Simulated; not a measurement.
# A AgCl/BaO heterostructure: alignment and tunnelling, part 3 of 5

Wanted: offsets, T(E) and decay with thickness for AgCl/BaO. The lead is AgCl rock salt(001) and the layer set into it BaO rock salt(001), on a common net of side 3.967 Å (+0.0 % and +0.2 % against typed lattice constants near PBE's). Layer spacings come from each crystal relaxed along the normal on that net, and the joins take the mean spacing. The first steps treat the bulk crystals alone. LDA has lattice constants of its own, so the true strain differs.

LDA DFT, plane waves, PAW files (the session's first sound run).

So far, slowest decay in the lead, at its filling level (Å⁻¹): step 6 (transmission through the layer, stack AgCl 7 / BaO 1 …) 0.075.

## Step 7: Transmission through the layer, stack AgCl 7 / BaO 3, barrier thickness 7.93 Å

Level of this step: LDA DFT, plane waves, PAW files; ballistic transmission by layer matching, the first crystal as both leads.

System of this step: AgCl (7) / BaO (3). The cell holds 20 atoms: 7 Cl, 7 Ag, 3 O and 3 Ba. Cell: a = 3.967 Å, b = 3.967 Å, c = 25.863 Å, α = 90.0°, β = 90.0°, γ = 90.0°. Regions: 0: AgCl, 14 atoms (7 Cl and 7 Ag); 1: BaO, 6 atoms (3 O and 3 Ba). The structure's axis is c.

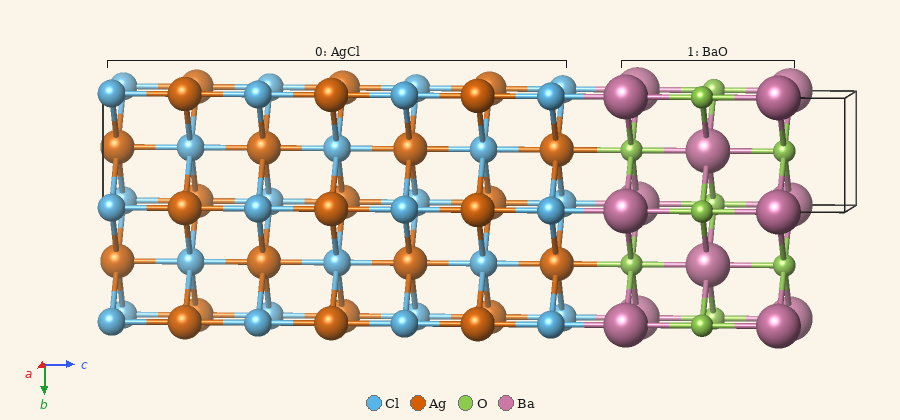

The cell of this step (chlorine blue, silver orange, oxygen green, barium pink). 1×2×1 cells are drawn. Some periodic images of atoms are drawn too.

A thicker layer on the same net, with the same lead.

Input file input.yaml:

```yaml
crystal:
  lattice:
    - [3.967, 0.0, 0.0]
    - [0.0, 3.967, 0.0]
    - [0.0, 0.0, 25.8627176091]
  atoms:
    - { symbol: Cl, position: [0.0, 0.0, 0.0] }
    - { symbol: Ag, position: [0.5, 0.5, 0.0] }
    - { symbol: Cl, position: [0.5, 0.5, 0.0987489334] }
    - { symbol: Ag, position: [0.0, 0.0, 0.0987489334] }
    - { symbol: Cl, position: [0.0, 0.0, 0.1974978668] }
    - { symbol: Ag, position: [0.5, 0.5, 0.1974978668] }
    - { symbol: Cl, position: [0.5, 0.5, 0.2962468002] }
    - { symbol: Ag, position: [0.0, 0.0, 0.2962468002] }
    - { symbol: Cl, position: [0.0, 0.0, 0.3949957336] }
    - { symbol: Ag, position: [0.5, 0.5, 0.3949957336] }
    - { symbol: Cl, position: [0.5, 0.5, 0.493744667] }
    - { symbol: Ag, position: [0.0, 0.0, 0.493744667] }
    - { symbol: Cl, position: [0.0, 0.0, 0.5924936004] }
    - { symbol: Ag, position: [0.5, 0.5, 0.5924936004] }
    - { symbol: O, position: [0.5, 0.5, 0.6933276448] }
    - { symbol: Ba, position: [0.0, 0.0, 0.6933276448] }
    - { symbol: O, position: [0.0, 0.0, 0.7962468002] }
    - { symbol: Ba, position: [0.5, 0.5, 0.7962468002] }
    - { symbol: O, position: [0.5, 0.5, 0.8991659556] }
    - { symbol: Ba, position: [0.0, 0.0, 0.8991659556] }
kpoints:
  mp_grid: { grid: [6, 6, 1] }
scf:
  occupations: { method: fermi_dirac, width: 0.02585 }
  max_iter: 120
hamiltonian:
  xc: lda
output:
  eigenvalues: true
  transmission:
    leads: [[6, 8]]
    kpoints: [[0.0, 0.0], [0.0, 0.5]]
    e_range: [-1.71, 2.19]
    de: 0.05
  write_potential: true
  write_density: true
  volumetric_format: npy
  elf: true
```

On the command line:

```console
dft run input.yaml --threads 8 --pin off --max-ram 20480MiB --backend cpu --events-out ev --progress --plain --runs-dir out
```

Numbers of over 12 decimals in the logs are rounded to 6 here.

What it wrote:

```text
[...]
Crystal: 20 atoms, lattice volume = 407.004 Å³
Basis set: ecut = 420 eV, 7991 PW (Γ)
Bands: 138, of which v1, the nominal top of the filled ones, is band 115 counted from 1 (114 counted from 0)
Symmetry: 16 space group operations
[...]
k-points: 10 of 36
[...]
SCF iter   1: F=—  HF=-78532.133262 eV  |F-HF|=—  |Δ(HF+E_count)|=         —  Δρ=1.33e-2  dr2=7.53e-1  ethr=1.77e-3  ⟨swp⟩=6.4  Hψ=5426  notcnv=0  defer=40
[...]
SCF iter   9: F=-78531.940943 eV  HF=-78531.940943 eV  |F-HF|=1.84e-8  |Δ(HF+E_count)|=   8.87e-8  Δρ=2.96e-6  dr2=3.27e-8  ethr=4.35e-11  ⟨swp⟩=13.0  Hψ=6432  notcnv=0
SCF 1 converged in 9 iterations: F = -78531.940943 eV  dr2 = 3.27e-8
[...]
transmission: 17 of 72 steps passed
transmission: 30 of 72 steps passed
[...]
transmission: 72 of 72 steps passed
SCF converged after 9 iterations
Free energy (F): -78531.940943 eV
[...]
Internal energy: -78531.940943 eV  (E = F + TS)
E sigma→0 (E₀):  -78531.940943 eV
Entropy (-TS):   -0.000000 eV (-0.000 meV/atom)
Fermi energy:    9.270608 eV
[...]
--- Band table (eV; the first three rows and the last of 10) ---
  k-point 0: bands = [... 111 lower, 8.4476, 8.4476, 8.5595, 8.5595, 9.5953, 10.4372, 10.6317, 10.9702, ... 19 higher]
  k-point 1: bands = [... 111 lower, 8.1938, 8.1968, 8.3103, 8.3833, 10.2760, 10.8491, 11.1200, 11.5078, ... 19 higher]
  k-point 2: bands = [... 111 lower, 8.2916, 8.3514, 8.4361, 8.7197, 11.7151, 11.8771, 12.0576, 12.3655, ... 19 higher]
  k-point 9: bands = [... 111 lower, 8.5940, 8.5940, 8.7359, 8.7359, 10.7890, 10.9879, 11.3041, 11.6343, ... 19 higher]
--- Transmission ---
  basis      : 137 plane waves across, 36 finite elements along
  points     : 2, as listed
[...]
channels       : 0.000000e0 a spin
[...]
slowest decay  : 0.0521 /Å at (0.0000, 0.0000)
  junction   : crystal 0 to crystal 0, 8.24 to 31.55 Å
    transmission   : 0.000000e0 a spin
[...]
```

The job ended after 11 s (8 threads of Arm Neoverse V2, shared host; peak memory 2.3 GiB).

Numbers from this step:

| Quantity | Value |
| --- | --- |
| free energy | -78531.9409 eV |
| Fermi energy | 9.271 eV |
| potential step in the lower lead | 3.4 meV |

One spin. Table of transmission, mean over the listed wavevectors by energy, zero at the Fermi level:

```tsv
energy (eV)	transmission, mean over the listed wavevectors
-1.5100	0.390
-1.2600	0.687
-1.1100	0.786
-1.0100	0.756
-0.7600	0.634
-0.5100	0.547
-0.2600	0
-0.0100	0
0.2400	0.0169
0.4900	0.0400
0.7400	0.0693
0.9900	0.111
1.2400	0.186
1.2900	0.219
1.4900	0.142
1.7400	0.0891
1.9900	0.0590
```

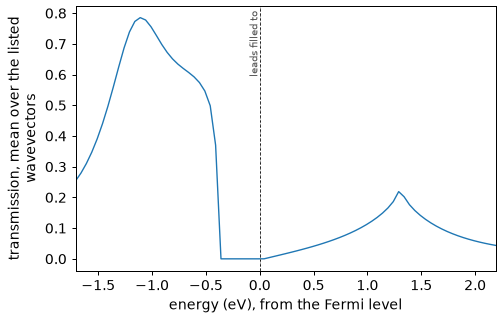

Transmission, mean over the listed wavevectors against energy.

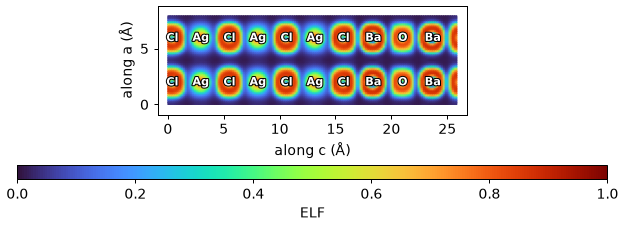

ELF in the ca plane at fractional y = 0.000, with atoms of Cl and Ag and Ba and O within 0.2 Å of it. It is the smooth field of the valence electrons, not physical close to the nuclei. The map starts off the cell's origin, so that atoms lie inside it.

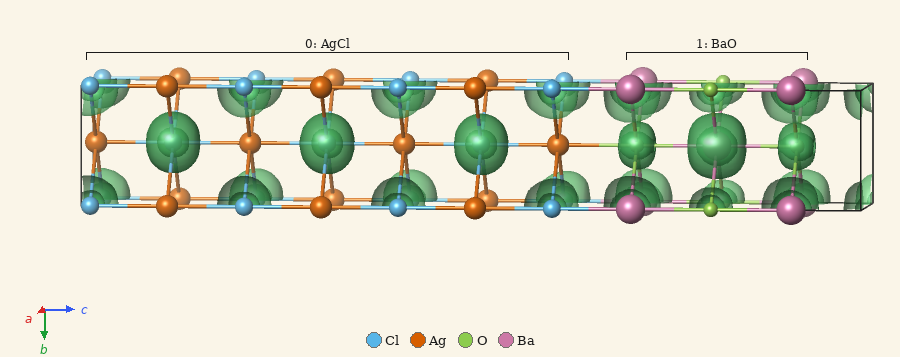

Surface of ELF = 0.8.

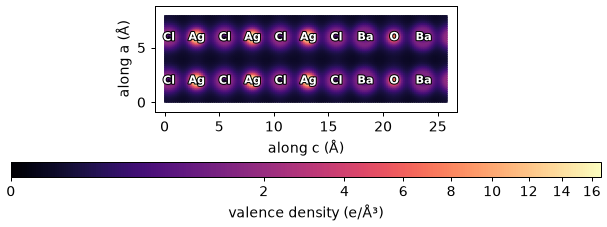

Valence density in the ca plane at fractional y = 0.000, with atoms of Cl and Ag and Ba and O within 0.2 Å of it. It is the smooth field of the valence electrons, not physical close to the nuclei. The map starts off the cell's origin, so that atoms lie inside it. The colour scale is stretched toward low values.

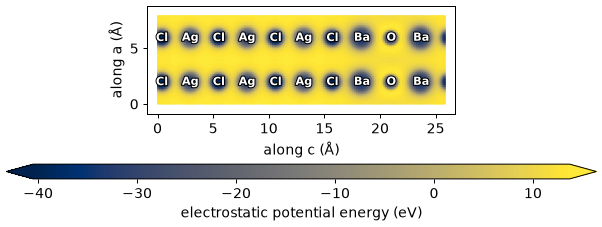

Electrostatic potential energy in the ca plane at fractional y = 0.000, with atoms of Cl and Ag and Ba and O within 0.2 Å of it. With pseudopotentials it is smooth inside the atoms' cores, unlike the true potential. The map starts off the cell's origin, so that atoms lie inside it.

At the listed wavevectors the lead's channels close after -0.41 eV and open again at +0.04 eV (grid energies). At +0.24 eV, 0.2 eV over the upper of these grid energies, the mean transmission is 0.017, and at -0.61 eV it is 0.59. In the worse lead the potential repeats within 3.4 meV, which the program lets pass.

## Step 8: Transmission through the layer, stack AgCl 7 / BaO 4, barrier thickness 10.59 Å

System of this step: AgCl (7) / BaO (4). The cell holds 22 atoms: 7 Cl, 7 Ag, 4 O and 4 Ba. Cell: a = 3.967 Å, b = 3.967 Å, c = 28.662 Å, α = 86.0°, β = 86.0°, γ = 90.0°. Regions: 0: AgCl, 14 atoms (7 Cl and 7 Ag); 1: BaO, 8 atoms (4 O and 4 Ba). The structure's axis is c.

A thicker layer on the same net, with the same lead.

Input file input.yaml:

```yaml
crystal:
  lattice:
    - [3.967, 0.0, 0.0]
    - [0.0, 3.967, 0.0]
    - [1.9835, 1.9835, 28.524486662]
  atoms:
    - { symbol: Cl, position: [0.0, 0.0, 0.0] }
    - { symbol: Ag, position: [0.5, 0.5, 0.0] }
    - { symbol: Cl, position: [0.4552329231, 0.4552329231, 0.0895341539] }
    - { symbol: Ag, position: [-0.0447670769, -0.0447670769, 0.0895341539] }
    - { symbol: Cl, position: [-0.0895341539, -0.0895341539, 0.1790683078] }
    - { symbol: Ag, position: [0.4104658461, 0.4104658461, 0.1790683078] }
    - { symbol: Cl, position: [0.3656987692, 0.3656987692, 0.2686024617] }
    - { symbol: Ag, position: [-0.1343012308, -0.1343012308, 0.2686024617] }
    - { symbol: Cl, position: [-0.1790683078, -0.1790683078, 0.3581366156] }
    - { symbol: Ag, position: [0.3209316922, 0.3209316922, 0.3581366156] }
    - { symbol: Cl, position: [0.2761646153, 0.2761646153, 0.4476707695] }
    - { symbol: Ag, position: [-0.2238353847, -0.2238353847, 0.4476707695] }
    - { symbol: Cl, position: [-0.2686024617, -0.2686024617, 0.5372049234] }
    - { symbol: Ag, position: [0.2313975383, 0.2313975383, 0.5372049234] }
    - { symbol: O, position: [0.1856851922, 0.1856851922, 0.6286296157] }
    - { symbol: Ba, position: [-0.3143148078, -0.3143148078, 0.6286296157] }
    - { symbol: O, position: [-0.3609724232, -0.3609724232, 0.7219448464] }
    - { symbol: Ba, position: [0.1390275768, 0.1390275768, 0.7219448464] }
    - { symbol: O, position: [0.0923699615, 0.0923699615, 0.815260077] }
    - { symbol: Ba, position: [-0.4076300385, -0.4076300385, 0.815260077] }
    - { symbol: O, position: [-0.4542876539, -0.4542876539, 0.9085753077] }
    - { symbol: Ba, position: [0.0457123461, 0.0457123461, 0.9085753077] }
kpoints:
  mp_grid: { grid: [6, 6, 1] }
scf:
  occupations: { method: fermi_dirac, width: 0.02585 }
  max_iter: 120
hamiltonian:
  xc: lda
output:
  eigenvalues: true
  transmission:
    leads: [[6, 8]]
    kpoints: [[0.0, 0.0], [0.0, 0.5]]
    e_range: [-1.71, 2.19]
    de: 0.05
  write_potential: true
  write_density: true
  volumetric_format: npy
```

What it wrote:

```text
[...]
k-point 12: bands = [... 119 lower, 8.6169, 8.6169, 8.6730, 8.6731, 10.7847, 10.9618, 11.2058, 11.2841, ... 21 higher]
--- Transmission ---
  basis      : 137 plane waves across, 41 finite elements along
  points     : 2, as listed
[...]
channels       : 0.000000e0 a spin
[...]
slowest decay  : 0.0595 /Å at (0.0000, 0.0000)
  junction   : crystal 0 to crystal 0, 8.24 to 34.21 Å
    transmission   : 0.000000e0 a spin
[...]
[key lines of the parts left out:]
SCF converged after 9 iterations
Free energy (F): -84869.508061 eV
Fermi energy:    9.221089 eV
```

It took 14 s on 8 threads; peak memory 2.8 GiB; 1.7 min of CPU time.

One spin. Table of transmission, mean over the listed wavevectors by energy, zero at the Fermi level:

```tsv
energy (eV)	transmission, mean over the listed wavevectors
-1.610	0.503
-1.410	0.975
-1.360	0.998
-1.210	0.794
-1.010	0.492
-0.810	0.346
-0.610	0.287
-0.410	0.243
-0.210	0
-0.010	0
0.190	0.00253
0.390	0.00565
0.590	0.00831
0.790	0.0106
0.990	0.0121
1.190	0.0113
1.390	0.00761
1.590	0.00834
1.790	0.00770
1.990	0.00705
```

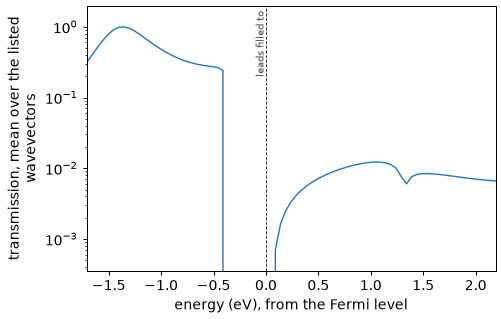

Transmission, mean over the listed wavevectors, plotted against energy.

At the listed wavevectors the lead's channels close after -0.41 eV and open again at +0.09 eV (grid energies). At +0.29 eV, 0.2 eV over the upper of these grid energies, the mean transmission is 0.0042, and at -0.61 eV it is 0.29. In the worse lead the potential repeats within 3.3 meV, which the program lets pass.

## Step 9: Transmission through the layer, stack AgCl 7 / BaO 6, barrier thickness 15.92 Å

System of this step: AgCl (7) / BaO (6). The cell holds 26 atoms: 7 Cl, 7 Ag, 6 O and 6 Ba. Its edges and angles: a = 3.967 Å, b = 3.967 Å, c = 33.964 Å, α = 86.7°, β = 86.7°, γ = 90.0°. Regions: 0: AgCl, 14 atoms (7 Cl and 7 Ag); 1: BaO, 12 atoms (6 O and 6 Ba). The structure's axis is c.

A thicker layer on the same net, with the same lead.

Input file input.yaml:

```yaml
crystal:
  lattice:
    - [3.967, 0.0, 0.0]
    - [0.0, 3.967, 0.0]
    - [1.9835, 1.9835, 33.8480247677]
  atoms:
    - { symbol: Cl, position: [0.0, 0.0, 0.0] }
    - { symbol: Ag, position: [0.5, 0.5, 0.0] }
    - { symbol: Cl, position: [0.4622737841, 0.4622737841, 0.0754524317] }
    - { symbol: Ag, position: [-0.0377262159, -0.0377262159, 0.0754524317] }
    - { symbol: Cl, position: [-0.0754524317, -0.0754524317, 0.1509048635] }
    - { symbol: Ag, position: [0.4245475683, 0.4245475683, 0.1509048635] }
    - { symbol: Cl, position: [0.3868213524, 0.3868213524, 0.2263572952] }
    - { symbol: Ag, position: [-0.1131786476, -0.1131786476, 0.2263572952] }
    - { symbol: Cl, position: [-0.1509048635, -0.1509048635, 0.301809727] }
    - { symbol: Ag, position: [0.3490951365, 0.3490951365, 0.301809727] }
    - { symbol: Cl, position: [0.3113689206, 0.3113689206, 0.3772621587] }
    - { symbol: Ag, position: [-0.1886310794, -0.1886310794, 0.3772621587] }
    - { symbol: Cl, position: [-0.2263572952, -0.2263572952, 0.4527145905] }
    - { symbol: Ag, position: [0.2736427048, 0.2736427048, 0.4527145905] }
    - { symbol: O, position: [0.2351198894, 0.2351198894, 0.5297602212] }
    - { symbol: Ba, position: [-0.2648801106, -0.2648801106, 0.5297602212] }
    - { symbol: O, position: [-0.3041995254, -0.3041995254, 0.6083990508] }
    - { symbol: Ba, position: [0.1958004746, 0.1958004746, 0.6083990508] }
    - { symbol: O, position: [0.1564810598, 0.1564810598, 0.6870378804] }
    - { symbol: Ba, position: [-0.3435189402, -0.3435189402, 0.6870378804] }
    - { symbol: O, position: [-0.382838355, -0.382838355, 0.7656767101] }
    - { symbol: Ba, position: [0.117161645, 0.117161645, 0.7656767101] }
    - { symbol: O, position: [0.0778422302, 0.0778422302, 0.8443155397] }
    - { symbol: Ba, position: [-0.4221577698, -0.4221577698, 0.8443155397] }
    - { symbol: O, position: [-0.4614771847, -0.4614771847, 0.9229543693] }
    - { symbol: Ba, position: [0.0385228153, 0.0385228153, 0.9229543693] }
kpoints:
  mp_grid: { grid: [6, 6, 1] }
scf:
  occupations: { method: fermi_dirac, width: 0.02585 }
  max_iter: 120
hamiltonian:
  xc: lda
output:
  eigenvalues: true
  dos: { projected: true, e_range: [-5, 7], de: 0.05 }
  transmission:
    leads: [[6, 8]]
    kpoints: [[0.0, 0.0], [0.0, 0.5]]
    e_range: [-1.71, 2.19]
    de: 0.05
  write_potential: true
  write_density: true
  volumetric_format: npy
checkpoint:
  write: b6.run
  compress: false
  write_wavefunctions: false
```

What it wrote:

```text
[...]
Crystal: 26 atoms, lattice volume = 532.669 Å³
Basis set: ecut = 420 eV, 10429 PW (Γ)
Bands: 167, of which v1, the nominal top of the filled ones, is band 139 counted from 1 (138 counted from 0)
Symmetry: 4 space group operations
k-points: 13 of 36
[...]
k-point 12: bands = [... 135 lower, 8.5839, 8.5839, 8.6090, 8.6091, 10.7299, 10.9072, 10.9329, 10.9329, ... 24 higher]
--- Transmission ---
  basis      : 137 plane waves across, 46 finite elements along
  points     : 2, as listed
[...]
channels       : 0.000000e0 a spin
[...]
slowest decay  : 0.0572 /Å at (0.0000, 0.0000)
  junction   : crystal 0 to crystal 0, 8.24 to 39.53 Å
    transmission   : 0.000000e0 a spin
[...]
[key lines of the parts left out:]
SCF converged after 10 iterations
Free energy (F): -97544.633794 eV
Fermi energy:    9.171691 eV
```

Wall time 21 s (8 threads); peak memory 3.7 GiB; 2.6 min of CPU time.

At the listed wavevectors the lead's channels close after -0.41 eV and open again at +0.09 eV (grid energies). At +0.29 eV, 0.2 eV over the upper of these grid energies, the mean transmission is 3.7e-4, and at -0.61 eV it is 0.14. In the worse lead the potential repeats within 3.2 meV, which the program lets pass.

## Step 10: The series together

Times are for 8 threads of Arm Neoverse V2, shared host. The series side by side:

```tsv
no.	barrier thickness (Å)	potential step in the lower lead (meV)	time	memory (GiB)
1	2.61	3.2	8.3 s	1.7
2	7.93	3.4	11 s	2.3
3	10.59	3.3	14 s	2.8
4	15.92	3.2	21 s	3.7
```

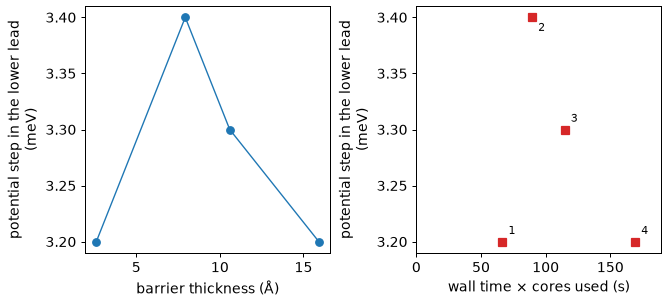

The series as plots; the last panel sets the first result against cost, with the runs numbered as in the table.

The runs together. The transmission, mean over the listed wavevectors by energy, zero at the Fermi level:

```tsv
energy (eV)	2.61	7.93	10.59	15.92
-1.560	0.736	0.347	0.630	0.418
-1.510	0.490	0.390	0.766	0.374
-1.360	0.587	0.559	0.998	0.376
-1.110	0.586	0.786	0.621	0.835
-1.010	0.617	0.756	0.492	0.983
-0.910	0.710	0.698	0.404	0.680
-0.510	0.413	0.547	0.273	0.0969
-0.010	0	0	0	0
0.490	0.500	0.0400	0.00703	5.6e-4
0.990	0.415	0.111	0.0121	9.1e-4
1.290	0.265	0.219	0.00763	7.5e-4
1.490	0.433	0.142	0.00838	5.6e-4
1.990	0.575	0.0590	0.00705	5.4e-4
```

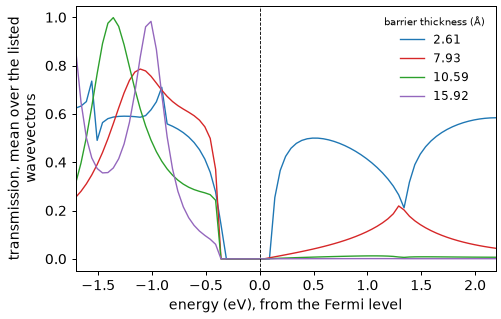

Transmission, mean over the listed wavevectors, plotted against energy.

## Step 11: Aligning the bands

This step: Band offsets by the line-up of averaged potentials, LDA DFT, plane waves, PAW files.

The middles of both crystals in the thickest stack are taken as bulk-like. The averaged potential there ties each bulk run's band edges to one scale.

Input file align.yaml:

```yaml
offset:
  left: { bulk: { run: AgCl.run }, window: [5.773, 10.881], period: 2.5539 }
  right: { bulk: { run: BaO.run }, window: [22.571, 27.877], period: 2.6618 }
  interface: { run: b6.run, axis: 3 }
```

On the command line:

```console
dft align-bands align.yaml -- --threads 8 --pin off
```

What it wrote:

```text
valence offset +0.129 eV, conduction offset +1.211 eV (right less left)
  left: levels by lda on the potential of lda; from 5.77 to 10.88 Å its average varies by 0.0036 eV and climbs by +0.0035; the bulk's density to 0.00 %
  right: levels by lda on the potential of lda; from 22.57 to 27.88 Å its average varies by 0.0205 eV and climbs by +0.0123; the bulk's density to 0.00 %
  line-up -0.8671 eV
```

The job ended after 0.06 s (8 threads).

Numbers from this step:

- valence-band offset: 0.1293 eV
- conduction-band offset: 1.211 eV
- line-up of the mean potentials: -0.8671 eV
- climb of the potential across the left window: 0.003549 eV
- climb of the potential across the right window: 0.01229 eV

The valence offset is +0.13 eV. Inside the windows the averaged potential varies by 0.021 eV at most, within the program's limit of 0.03 eV. By hand: the valence edge lies +2.813 eV from the mean potential in the first crystal and +3.809 eV in the second, and the means differ by -0.867 eV across the join, so the offset is (+3.809) − (+2.813) + (-0.867) = +0.129 eV.

## Step 12: The alignment as a diagram

This step: Band alignment, LDA DFT, plane waves, PAW files.

No new run: the edges on one scale.

Band alignment, in eV, zero at the valence edge of the left side:

```tsv
	conduction bottom	valence top
AgCl (LDA)	0.42	0.00
BaO (LDA)	1.63	0.13
```

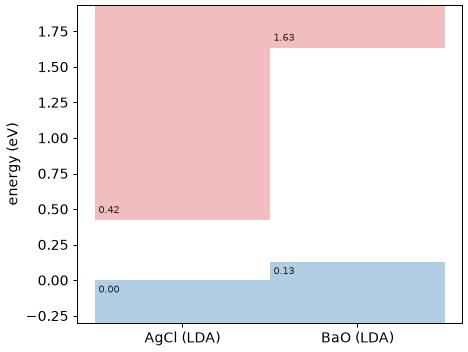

Band alignment. Shaded: valence and conduction bands.

[end of part 3 of 5]

[Logs are printed without paths, hosts, clocks, repeated set-up lines and the standing remarks that a program may print on its own settings, such as how far it seeks lower states.]

[Hosts, paths, dates, database ids (printed as entryN), source tags and the programs' standing remarks are cut or masked in the printed files.]
